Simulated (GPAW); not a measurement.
# 2H-TaS2 monolayer: work function by functional and basis, part 2 of 2

Wanted: work functions and dipole of 2H-TaS2 monolayer, with the cost of each level.

GPAW 26.7.0; GPAW, PAW setups; layer in a repeated cell with vacuum, relaxation of atoms and in-plane cell (the session's first sound run).

So far, upper work function (eV): step 3 (the slab's potential, PBE, GPAW) 5.95; step 4 (LDA) 6.20; step 5 (GPAW, PAW setups) 6.16; step 6 (RPBE) 5.85.

## 7. Self-consistent run: xc = "revPBE"

Level of this step: GPAW, PAW setups; slab in vacuum (GPAW).

The same geometry under revPBE, to see how far the functional moves the levels against the vacuum.

File run.py:

```python
import json
import numpy as np
from ase import Atoms
from gpaw import GPAW, PW

slab = Atoms(
    ['S', 'Ta', 'S'],
    positions=[
        [-0.00000, 1.92981, 7.00000],
        [0.00000, 0.00000, 8.56420],
        [-0.00000, 1.92981, 10.12840]],
    cell=[[3.34252, 0.0, 0.0], [-1.67126, 2.89471, 0.0], [0.0, 0.0, 17.1284]],
    pbc=[True, True, False])

slab.calc = GPAW(mode=PW(400), xc='revPBE', kpts={'size': (9, 9, 1), 'gamma': True},
                 occupations={'name': 'fermi-dirac', 'width': 0.05}, nbands='160%',
                 convergence={'density': 1e-05}, maxiter=200,
                 poissonsolver={'dipolelayer': 'xy'},
                 symmetry={'tolerance': 1e-3}, txt='slab.txt')
result = {}
energy = slab.get_potential_energy()
fermi = slab.calc.get_fermi_level()
v = slab.calc.get_electrostatic_potential().mean((0, 1)) - fermi
n = slab.calc.get_pseudo_density().mean((0, 1))
L = slab.cell[2, 2]
z = np.arange(len(v)) * L / len(v)
low, high = slab.positions[:, 2].min(), slab.positions[:, 2].max()
below, above = np.interp([low - 4.8, high + 4.8], z, v)
slopes = [np.interp(x, z, np.gradient(v, z)) for x in (low - 4.8, high + 4.8)]
eps = np.array([[slab.calc.get_eigenvalues(k, s) for k in range(len(slab.calc.get_ibz_k_points()))]
                for s in range(slab.calc.get_number_of_spins())]) - fermi
top, bottom = eps[eps < 0].max(), eps[eps > 0].min()
dipole = slab.get_dipole_moment()[2]
print(f'energy {energy:.4f} eV, Fermi level {fermi:.4f} eV, dipole {dipole:.5f} e A')
print(f'potential 4.8 A off the faces, from the Fermi level: lower {below:.4f} eV, upper {above:.4f} eV')
print(f'slope of the potential there: lower {slopes[0]:.5f}, upper {slopes[1]:.5f} eV/A')
print(f'nearest levels on the mesh: {top:.4f} and {bottom:.4f} eV')
print('magnetic moment', round(slab.get_magnetic_moment(), 3))
result.update(energy=energy, fermi=fermi, dipole=dipole, below=below, above=above, slopes=slopes, edges=[top, bottom],
              z=z.tolist(), v=v.tolist(), n=n.tolist(), positions=slab.positions.tolist(),
              forces=slab.get_forces(apply_constraint=False).tolist(), moments=slab.get_magnetic_moments().tolist())
json.dump(result, open('result.json', 'w'))
```

Run with:

```
$ OMP_NUM_THREADS=1 OPENBLAS_NUM_THREADS=1 python run.py
```

The program printed:

```text
energy -20.2681 eV, Fermi level -1.3125 eV, dipole -0.00001 e A
potential 4.8 A off the faces, from the Fermi level: lower 5.8519 eV, upper 5.8519 eV
slope of the potential there: lower -0.00006, upper 0.00006 eV/A
nearest levels on the mesh: -0.0477 and 0.0118 eV
magnetic moment 0.0
```

The job ended after 9.7 s (1 thread of INTEL XEON PLATINUM 8581C at 2.10GHz (Emerald Rapids), shared host; peak memory 0.17 GiB).

Numbers from this step:

| Property | Result |
| --- | --- |
| levels nearest the Fermi level on the mesh | -0.04766, 0.01178 eV from the Fermi level |

The electrostatic potential energy of an electron (without an applied field's), less the Fermi level, planar mean by z:

| z (Å) | electrostatic potential energy of an electron (without an applied field's), less the Fermi level, planar mean (eV) |
| --- | --- |
| 0 | 5.85 |
| 1 | 5.85 |
| 2 | 5.85 |
| 3 | 5.85 |
| 4 | 5.85 |
| 5 | 5.77 |
| 6 | 3.90 |
| 7 | -16.2 |
| 8 | -9.66 |
| 9 | -12.8 |
| 10 | -15.1 |
| 11 | 2.90 |
| 12 | 5.73 |
| 13 | 5.85 |
| 14 | 5.85 |
| 15 | 5.85 |
| 16 | 5.85 |
| 17 | 5.85 |

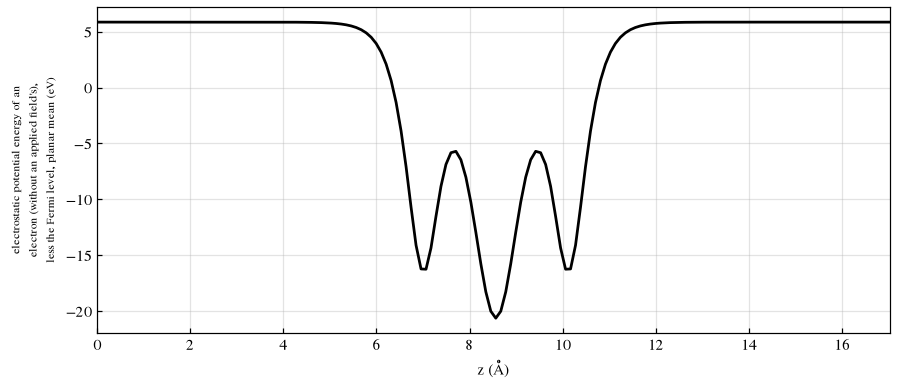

Electrostatic potential energy of an electron (without an applied field's), less the Fermi level, planar mean, plotted against z.

The upper face's work function is 5.852 eV, against 5.948 eV in the first plane-wave PBE run at this geometry.

## 8. Self-consistent run: xc = "vdW-DF2"

The same geometry under vdW-DF2, to see how far the functional moves the levels against the vacuum (the van der Waals functionals take revPBE setups).

Changes to run.py since step 7:

```diff
@@ -14,3 +14,3 @@
 
-slab.calc = GPAW(mode=PW(400), xc='revPBE', kpts={'size': (9, 9, 1), 'gamma': True},
+slab.calc = GPAW(mode=PW(400), xc='vdW-DF2', kpts={'size': (9, 9, 1), 'gamma': True},
                  occupations={'name': 'fermi-dirac', 'width': 0.05}, nbands='160%',
```

The program printed:

```text
energy -222.5945 eV, Fermi level -1.5827 eV, dipole -0.00001 e A
potential 4.8 A off the faces, from the Fermi level: lower 6.2583 eV, upper 6.2583 eV
slope of the potential there: lower -0.00008, upper 0.00008 eV/A
nearest levels on the mesh: -0.0765 and 0.0245 eV
magnetic moment 0.0
```

Wall time 19 s (1 thread); peak memory 0.28 GiB.

This step gave:

- dipole along the normal: -1.08e-5 e·Å
- levels nearest the Fermi level on the mesh: -0.07647, 0.02448 eV from the Fermi level
- upper work function: 6.258 eV
- lower work function: 6.258 eV

The electrostatic potential energy of an electron (without an applied field's), less the Fermi level, planar mean by z:

| z (Å) | electrostatic potential energy of an electron (without an applied field's), less the Fermi level, planar mean (eV) |
| --- | --- |
| 0 | 6.26 |
| 2 | 6.26 |
| 4 | 6.25 |
| 6 | 4.14 |
| 8 | -9.86 |
| 10 | -15.1 |
| 12 | 6.11 |
| 14 | 6.26 |
| 16 | 6.26 |

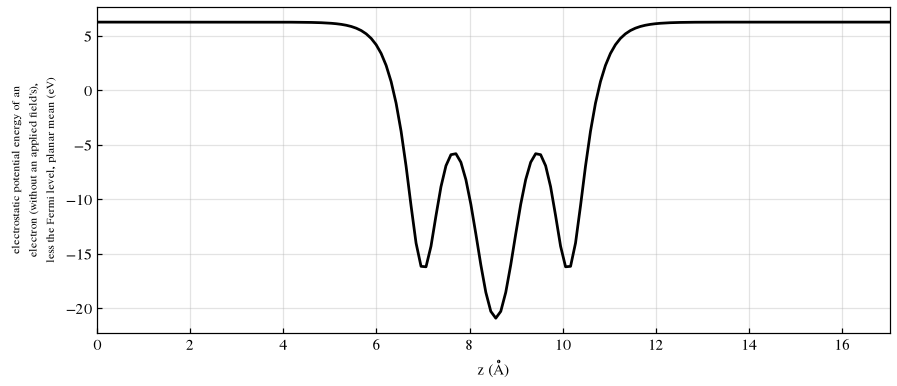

Electrostatic potential energy of an electron (without an applied field's), less the Fermi level, planar mean, plotted against z.

The upper face's work function is 6.258 eV, against 5.948 eV in the first plane-wave PBE run at this geometry.

## 9. Real-space grid: mode = "fd"

A real-space grid is a second complete basis, so it checks the plane-wave result.

Changes to run.py since step 8:

```diff
@@ -3,3 +3,3 @@
 from ase import Atoms
-from gpaw import GPAW, PW
+from gpaw import GPAW
 
@@ -14,3 +14,3 @@
 
-slab.calc = GPAW(mode=PW(400), xc='vdW-DF2', kpts={'size': (9, 9, 1), 'gamma': True},
+slab.calc = GPAW(mode='fd', h=0.18, xc='PBE', kpts={'size': (9, 9, 1), 'gamma': True},
                  occupations={'name': 'fermi-dirac', 'width': 0.05}, nbands='160%',
```

The program printed:

```text
energy -21.1647 eV, Fermi level -5.9476 eV, dipole -0.00000 e A
potential 4.8 A off the faces, from the Fermi level: lower 5.9475 eV, upper 5.9475 eV
slope of the potential there: lower -0.00005, upper 0.00005 eV/A
nearest levels on the mesh: -0.0496 and 0.0148 eV
magnetic moment 0.0
```

Run time: 34 s. Hardware: 1 thread; peak memory 0.33 GiB.

Numbers from this step:

* dipole along the normal: -2.17e-6 e·Å
* levels nearest the Fermi level on the mesh: -0.04961, 0.01477 eV from the Fermi level
* upper work function: 5.948 eV
* lower work function: 5.948 eV

The electrostatic potential energy of an electron (without an applied field's), less the Fermi level, planar mean by z:

| z (Å) | electrostatic potential energy of an electron (without an applied field's), less the Fermi level, planar mean (eV) |
| --- | --- |
| 0 | 5.95 |
| 1 | 5.95 |
| 2 | 5.95 |
| 3 | 5.95 |
| 4 | 5.94 |
| 5 | 5.87 |
| 6 | 3.97 |
| 7 | -16.2 |
| 8 | -9.57 |
| 9 | -12.7 |
| 10 | -15.2 |
| 11 | 2.98 |
| 12 | 5.83 |
| 13 | 5.94 |
| 14 | 5.95 |
| 15 | 5.95 |
| 16 | 5.95 |
| 17 | 5.95 |

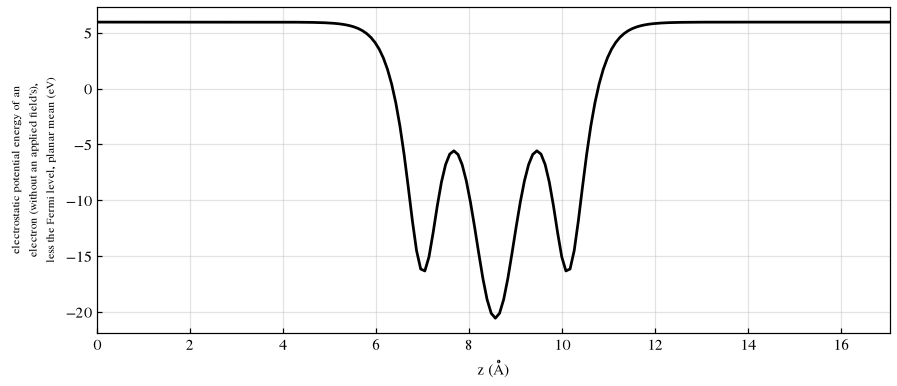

Electrostatic potential energy of an electron (without an applied field's), less the Fermi level, planar mean, plotted against z.

The upper face's work function is 5.948 eV, against 5.948 eV in the first plane-wave PBE run at this geometry.

## 10. Atomic orbitals: mode = "lcao"

Atom-centred orbitals end a few angstrom from the surface, which tests how much the density's tail matters.

Changes to run.py since step 9:

```diff
@@ -14,4 +14,4 @@
 
-slab.calc = GPAW(mode='fd', h=0.18, xc='PBE', kpts={'size': (9, 9, 1), 'gamma': True},
-                 occupations={'name': 'fermi-dirac', 'width': 0.05}, nbands='160%',
+slab.calc = GPAW(mode='lcao', basis='dzp', h=0.18, xc='PBE', kpts={'size': (9, 9, 1), 'gamma': True},
+                 occupations={'name': 'fermi-dirac', 'width': 0.05}, nbands='120%',
                  convergence={'density': 1e-05}, maxiter=200,
```

The program printed:

```text
energy -20.4028 eV, Fermi level -5.9724 eV, dipole -0.00000 e A
potential 4.8 A off the faces, from the Fermi level: lower 5.9724 eV, upper 5.9724 eV
slope of the potential there: lower -0.00000, upper 0.00000 eV/A
nearest levels on the mesh: -0.0520 and 0.0204 eV
magnetic moment 0.0
```

Elapsed: 43 s, on 1 thread; peak memory 0.24 GiB.

This step gave:

| Item | Value |
| --- | --- |
| levels nearest the Fermi level on the mesh | -0.05196, 0.02039 eV from the Fermi level |
| upper work function | 5.972 eV |
| lower work function | 5.972 eV |

The upper face's work function is 5.972 eV, against 5.948 eV in the first plane-wave PBE run at this geometry.

## 11. Cost and result by level

Times are for 1 thread of INTEL XEON PLATINUM 8581C at 2.10GHz (Emerald Rapids), shared host. The series side by side:

| no. | run | upper work function (eV) | time | memory (GiB) |
| --- | --- | --- | --- | --- |
| 1 | pw | 5.948 | 9.2 s | 0.17 |
| 2 | LDA | 6.198 | 9.6 s | 0.17 |
| 3 | optPBE vdW | 6.155 | 17 s | 0.28 |
| 4 | RPBE | 5.852 | 10 s | 0.17 |
| 5 | revPBE | 5.852 | 9.7 s | 0.17 |
| 6 | vdW DF2 | 6.258 | 19 s | 0.28 |
| 7 | fd | 5.948 | 34 s | 0.33 |
| 8 | lcao | 5.972 | 43 s | 0.24 |

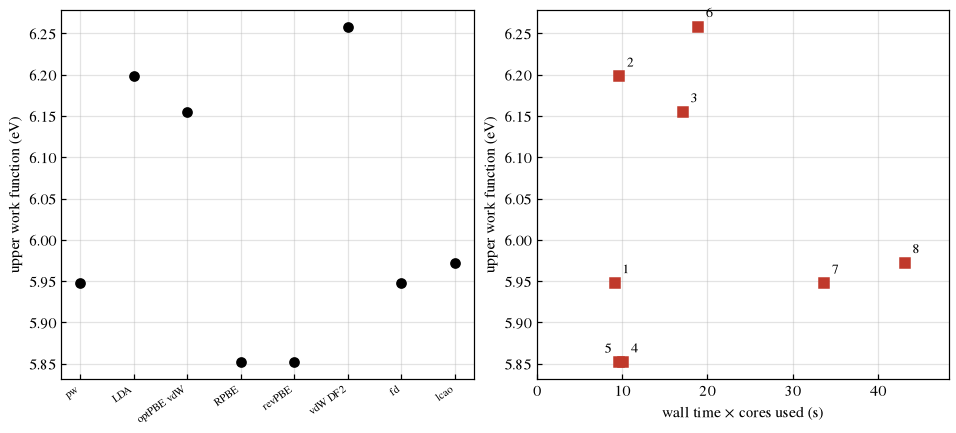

The series as plots; the last panel sets the first result against cost, with the runs numbered as in the table.

## 12. Side by side

Results and costs are gathered.

This step: comparison of work functions, dipole and cost (GPAW 26.7.0).

Ladder, by row:

| step | code | work function, upper (eV) | work function, lower (eV) | dipole (e Å) | wall time (s) | peak memory (GiB) | threads |
| --- | --- | --- | --- | --- | --- | --- | --- |
| pw | GPAW | 5.948 | 5.948 | -1.06e-5 | 9.15 | 0.17 | 1 |
| LDA | GPAW | 6.198 | 6.198 | -1.06e-5 | 9.63 | 0.17 | 1 |
| optPBE-vdW | GPAW | 6.155 | 6.155 | -1.07e-5 | 17.1 | 0.28 | 1 |
| RPBE | GPAW | 5.852 | 5.852 | -1.07e-5 | 10.08 | 0.17 | 1 |
| revPBE | GPAW | 5.852 | 5.852 | -1.07e-5 | 9.68 | 0.17 | 1 |
| vdW-DF2 | GPAW | 6.258 | 6.258 | -1.08e-5 | 18.89 | 0.28 | 1 |
| fd | GPAW | 5.948 | 5.948 | -2.17e-6 | 33.72 | 0.33 | 1 |
| lcao | GPAW | 5.972 | 5.972 | -2.17e-6 | 43.14 | 0.24 | 1 |

## 13. Summary of results

| Property | Result |
| --- | --- |
| work function, both faces | 5.95 eV |
| dipole along the normal | -1.1e-5 e Å, near the numerical noise |

What this shows: With plane waves and PBE the work function is 5.95 eV on the upper face and 5.95 eV on the lower. Over the sound runs of the table the upper face's work function spans 5.852 (revPBE) to 6.258 eV (vdW-DF2). The cell holds an odd number of electrons, so without spin polarisation it must come out metallic and without a moment, whatever its true state. The layer's cell and atoms come from the relaxation; spin-orbit coupling and temperature are left out.

[Logs are printed without paths, hosts, clocks, repeated set-up lines and the standing remarks that a program may print on its own settings, such as how far it seeks lower states.]

[Hosts, paths, dates, database ids (printed as entryN), source tags and the programs' standing remarks are cut or masked in the printed files.]
